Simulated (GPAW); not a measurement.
# 2H-TaSe2 monolayer: work function by functional and basis, part 2 of 2

Wanted: work functions and dipole of 2H-TaSe2 monolayer, with the cost of each level.

GPAW 26.7.0; GPAW, PAW setups; layer in a repeated cell with vacuum, relaxation of atoms and in-plane cell (the session's first sound run).

So far, upper work function (eV): step 3 (plane waves, PBE) 5.39; step 4 (RPBE) 5.29; step 5 (GPAW, PAW setups) 5.69; step 6 (revPBE) 5.29; step 7 (LDA) 5.67.

**8. OptPBE vdW: xc = "optPBE-vdW"**

Level of this step: GPAW, PAW setups; slab in vacuum (GPAW).

The same geometry under optPBE-vdW, to see how far the functional moves the levels against the vacuum (the van der Waals functionals take revPBE setups).

The input, run.py:

```python
import json
import numpy as np
from ase import Atoms
from gpaw import GPAW, PW

slab = Atoms(
    ['Se', 'Ta', 'Se'],
    positions=[
        [0.00000, 2.00608, 8.00000],
        [-0.00000, -0.00000, 9.67415],
        [0.00000, 2.00608, 11.34832]],
    cell=[[3.47462, 0.0, 0.0], [-1.73731, 3.00911, 0.0], [0.0, 0.0, 19.3483]],
    pbc=[True, True, False])

slab.calc = GPAW(mode=PW(400), xc='optPBE-vdW', kpts={'size': (9, 9, 1), 'gamma': True},
                 occupations={'name': 'fermi-dirac', 'width': 0.05}, nbands='160%',
                 convergence={'density': 1e-05}, maxiter=200,
                 poissonsolver={'dipolelayer': 'xy'},
                 symmetry={'tolerance': 1e-3}, txt='slab.txt')
result = {}
energy = slab.get_potential_energy()
fermi = slab.calc.get_fermi_level()
v = slab.calc.get_electrostatic_potential().mean((0, 1)) - fermi
n = slab.calc.get_pseudo_density().mean((0, 1))
L = slab.cell[2, 2]
z = np.arange(len(v)) * L / len(v)
low, high = slab.positions[:, 2].min(), slab.positions[:, 2].max()
below, above = np.interp([low - 5.8, high + 5.8], z, v)
slopes = [np.interp(x, z, np.gradient(v, z)) for x in (low - 5.8, high + 5.8)]
eps = np.array([[slab.calc.get_eigenvalues(k, s) for k in range(len(slab.calc.get_ibz_k_points()))]
                for s in range(slab.calc.get_number_of_spins())]) - fermi
top, bottom = eps[eps < 0].max(), eps[eps > 0].min()
dipole = slab.get_dipole_moment()[2]
print(f'energy {energy:.4f} eV, Fermi level {fermi:.4f} eV, dipole {dipole:.5f} e A')
print(f'potential 5.8 A off the faces, from the Fermi level: lower {below:.4f} eV, upper {above:.4f} eV')
print(f'slope of the potential there: lower {slopes[0]:.5f}, upper {slopes[1]:.5f} eV/A')
print(f'nearest levels on the mesh: {top:.4f} and {bottom:.4f} eV')
print('magnetic moment', round(slab.get_magnetic_moment(), 3))
result.update(energy=energy, fermi=fermi, dipole=dipole, below=below, above=above, slopes=slopes, edges=[top, bottom],
              z=z.tolist(), v=v.tolist(), n=n.tolist(), positions=slab.positions.tolist(),
              forces=slab.get_forces(apply_constraint=False).tolist(), moments=slab.get_magnetic_moments().tolist())
json.dump(result, open('result.json', 'w'))
```

On the command line:

```bash
OMP_NUM_THREADS=1 OPENBLAS_NUM_THREADS=1 python run.py
```

Log:

```text
energy -59.6541 eV, Fermi level -1.4040 eV, dipole 0.00028 e A
potential 5.8 A off the faces, from the Fermi level: lower 5.5988 eV, upper 5.5963 eV
slope of the potential there: lower -0.00001, upper 0.00001 eV/A
nearest levels on the mesh: -0.0124 and 0.0215 eV
magnetic moment 0.0
```

Wall time 37 s (1 thread of Arm Neoverse V1, shared host); peak memory 0.34 GiB.

This step gave:

```
dipole along the normal                    : 2.75e-4 e·Å
levels nearest the Fermi level on the mesh : -0.01236, 0.02151 eV from the Fermi level
upper work function                        : 5.596 eV
lower work function                        : 5.599 eV
```

The electrostatic potential energy of an electron (without an applied field's), less the Fermi level, planar mean by z:

| z (Å) | electrostatic potential energy of an electron (without an applied field's), less the Fermi level, planar mean (eV) |
| --- | --- |
| 0 | 5.60 |
| 2 | 5.60 |
| 4 | 5.60 |
| 6 | 5.46 |
| 8 | -17.6 |
| 10 | -14.3 |
| 12 | -1.33 |
| 14 | 5.57 |
| 16 | 5.60 |
| 18 | 5.60 |

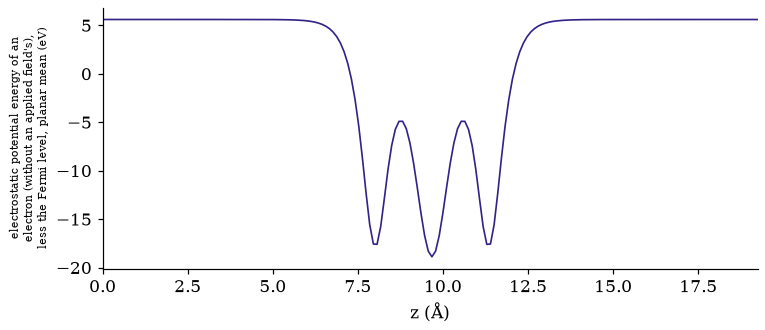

Electrostatic potential energy of an electron (without an applied field's), less the Fermi level, planar mean, plotted against z.

The upper face's work function is 5.596 eV, against 5.392 eV in the first plane-wave PBE run at this geometry.

**9. Real-space grid: mode = "fd"**

A real-space grid is a second complete basis, so it checks the plane-wave result.

Changes to run.py since step 8:

```diff
@@ -3,3 +3,3 @@
 from ase import Atoms
-from gpaw import GPAW, PW
+from gpaw import GPAW
 
@@ -14,3 +14,3 @@
 
-slab.calc = GPAW(mode=PW(400), xc='optPBE-vdW', kpts={'size': (9, 9, 1), 'gamma': True},
+slab.calc = GPAW(mode='fd', h=0.18, xc='PBE', kpts={'size': (9, 9, 1), 'gamma': True},
                  occupations={'name': 'fermi-dirac', 'width': 0.05}, nbands='160%',
```

Log:

```text
energy -19.2434 eV, Fermi level -5.3938 eV, dipole 0.00015 e A
potential 5.8 A off the faces, from the Fermi level: lower 5.3951 eV, upper 5.3925 eV
slope of the potential there: lower -0.00001, upper 0.00001 eV/A
nearest levels on the mesh: -0.0027 and 0.0184 eV
magnetic moment 0.0
```

Run time: 49 s. Hardware: 1 thread; peak memory 0.35 GiB.

This step gave:

```yaml
dipole_along_the_normal: 1.46e-4 e·Å
levels_nearest_the_fermi_level_on_the_mesh: -0.002679, 0.01837 eV from the Fermi level
upper_work_function: 5.393 eV
lower_work_function: 5.395 eV
```

Electrostatic potential energy of an electron (without an applied field's), less the Fermi level, planar mean against z:

| z (Å) | electrostatic potential energy of an electron (without an applied field's), less the Fermi level, planar mean (eV) |
| --- | --- |
| 0 | 5.39 |
| 1 | 5.40 |
| 2 | 5.40 |
| 3 | 5.40 |
| 4 | 5.39 |
| 5 | 5.39 |
| 6 | 5.28 |
| 7 | 2.96 |
| 8 | -17.7 |
| 9 | -6.72 |
| 10 | -14.2 |
| 11 | -10.9 |
| 12 | -1.33 |
| 13 | 5.06 |
| 14 | 5.38 |
| 15 | 5.39 |
| 16 | 5.39 |
| 17 | 5.39 |
| 18 | 5.39 |
| 19 | 5.39 |

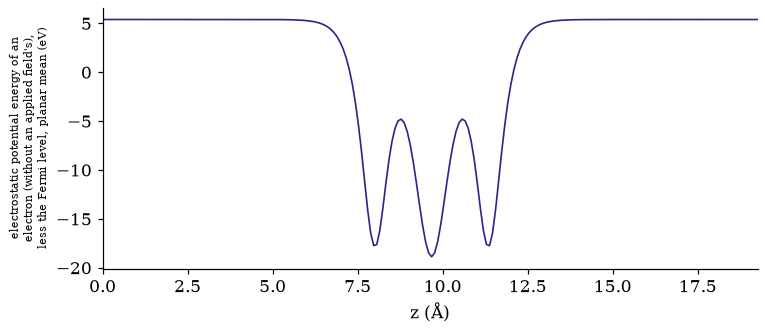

Electrostatic potential energy of an electron (without an applied field's), less the Fermi level, planar mean against z.

The upper face's work function is 5.393 eV, against 5.392 eV in the first plane-wave PBE run at this geometry.

**10. Atomic orbitals: mode = "lcao"**

Atom-centred orbitals end a few angstrom from the surface, which tests how much the density's tail matters.

Changes to run.py since step 9:

```diff
@@ -14,4 +14,4 @@
 
-slab.calc = GPAW(mode='fd', h=0.18, xc='PBE', kpts={'size': (9, 9, 1), 'gamma': True},
-                 occupations={'name': 'fermi-dirac', 'width': 0.05}, nbands='160%',
+slab.calc = GPAW(mode='lcao', basis='dzp', h=0.18, xc='PBE', kpts={'size': (9, 9, 1), 'gamma': True},
+                 occupations={'name': 'fermi-dirac', 'width': 0.05}, nbands='120%',
                  convergence={'density': 1e-05}, maxiter=200,
```

Log:

```text
energy -18.5283 eV, Fermi level -5.3582 eV, dipole 0.00015 e A
potential 5.8 A off the faces, from the Fermi level: lower 5.3595 eV, upper 5.3569 eV
slope of the potential there: lower -0.00000, upper -0.00000 eV/A
nearest levels on the mesh: -0.0022 and 0.0240 eV
magnetic moment 0.0
```

Elapsed: 41 s, on 1 thread; peak memory 0.25 GiB.

Numbers from this step:

- dipole along the normal: 1.47e-4 e·Å
- levels nearest the Fermi level on the mesh: -0.002210, 0.02404 eV from the Fermi level
- upper work function: 5.357 eV
- lower work function: 5.359 eV

The upper face's work function is 5.357 eV, against 5.392 eV in the first plane-wave PBE run at this geometry.

**11. All levels side by side**

Times are for 1 thread of Arm Neoverse V1, shared host. Results by setting:

| no. | run | upper work function (eV) | lower work function (eV) | time | memory (GiB) |
| --- | --- | --- | --- | --- | --- |
| 1 | pw | 5.392 | 5.395 | 25 s | 0.19 |
| 2 | RPBE | 5.288 | 5.290 | 26 s | 0.19 |
| 3 | vdW DF2 | 5.695 | 5.697 | 35 s | 0.34 |
| 4 | revPBE | 5.290 | 5.293 | 25 s | 0.19 |
| 5 | LDA | 5.671 | 5.673 | 24 s | 0.18 |
| 6 | optPBE vdW | 5.596 | 5.599 | 37 s | 0.34 |
| 7 | fd | 5.393 | 5.395 | 49 s | 0.35 |
| 8 | lcao | 5.357 | 5.359 | 41 s | 0.25 |

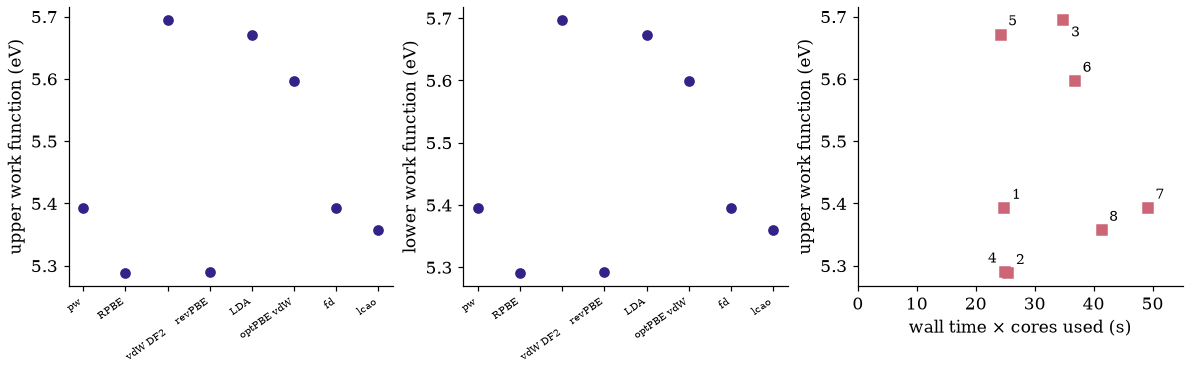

The series as plots; the last panel sets the first result against cost, with the runs numbered as in the table.

**12. Side by side**

Results and costs are gathered.

This step: comparison of work functions, dipole and cost (GPAW 26.7.0).

Ladder, by row:

| step | code | work function, upper (eV) | work function, lower (eV) | dipole (e Å) | wall time (s) | peak memory (GiB) | threads |
| --- | --- | --- | --- | --- | --- | --- | --- |
| pw | GPAW | 5.392 | 5.395 | 2.76e-4 | 24.85 | 0.19 | 1 |
| RPBE | GPAW | 5.288 | 5.29 | 2.75e-4 | 25.52 | 0.19 | 1 |
| vdW-DF2 | GPAW | 5.695 | 5.697 | 2.76e-4 | 34.88 | 0.34 | 1 |
| revPBE | GPAW | 5.29 | 5.293 | 2.75e-4 | 24.89 | 0.19 | 1 |
| LDA | GPAW | 5.671 | 5.673 | 2.79e-4 | 24.2 | 0.18 | 1 |
| optPBE-vdW | GPAW | 5.596 | 5.599 | 2.75e-4 | 36.83 | 0.34 | 1 |
| fd | GPAW | 5.393 | 5.395 | 1.46e-4 | 49.19 | 0.35 | 1 |
| lcao | GPAW | 5.357 | 5.359 | 1.47e-4 | 41.34 | 0.25 | 1 |

**13. Outcome**

| Quantity | Value |
| --- | --- |
| work function, both faces | 5.39 eV |
| dipole along the normal | 2.8e-4 e Å, near the numerical noise |

**Reading.** With plane waves and PBE the work function is 5.39 eV on the upper face and 5.39 eV on the lower. Over the sound runs of the table the upper face's work function spans 5.288 (RPBE) to 5.695 eV (vdW-DF2). The small printed dipole stands for a step of -4.8 meV from the lower to the upper face, and the probes find -2.5 meV; values this small are near the numerical noise of both. The cell holds an odd number of electrons, so without spin polarisation it must come out metallic and without a moment, whatever its true state. The layer's cell and atoms come from the relaxation; spin-orbit coupling and temperature are left out.

[Logs are printed without paths, hosts, clocks, repeated set-up lines and the standing remarks that a program may print on its own settings, such as how far it seeks lower states.]

[Hosts, paths, dates, database ids (printed as entryN), source tags and the programs' standing remarks are cut or masked in the printed files.]
